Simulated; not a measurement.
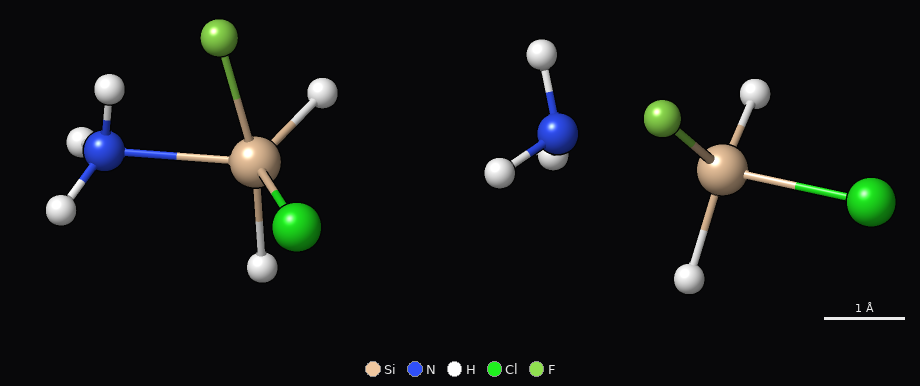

Two geometries of SiNH5ClF (started from a transition state, displaced along its imaginary mode), drawn at one scale. One is the start of a relaxation, the other its converged end. The picture is a ball-and-stick view, seen at a tilt.

Level of theory: RKS PBE0-D4/def2-TZVP. Set-up: force threshold 0.005 eV/Å; at most 200 steps.

Q: Which one is relaxed?

A: The right one is the relaxed one. Over 22 accepted moves (23 points after the start) the energy falls by 33.5 kcal/mol. Largest force component: 5 eV/Å at the start, 0.0016 eV/Å at the end. The line search rejected the trial step at point 4 of the run, counted from 0. The atom that moves furthest after the best rigid fit is the Cl atom (1.57 Å). Largest moves by element: Cl 1.57 Å, F 1.30 Å, H 0.92 Å, Si 0.40 Å, N 0.38 Å. Near-neighbour distances that change, for instance: H–Si 2.057 → 2.827 Å, N–Si 1.916 → 2.316 Å, F–Si 1.830 → 1.605 Å, H–N 0.916 → 1.014 Å. Bond angles that change, for instance: H–Si–F 168.7° → 115.6°, H–Si–F 84.9° → 115.6°, H–Si–Cl 126.8° → 100.0°.

Run time: the PBE0-D4/def2-TZVP run behind this (9 atoms in its input) needed 56 s of wall time on 4 threads of Arm Neoverse V1. Launch command: `dft run in.yaml --threads 4 --pin off --events-out ev --progress --plain --max-ram 9574MiB`. The host was shared, and the program was a development build.
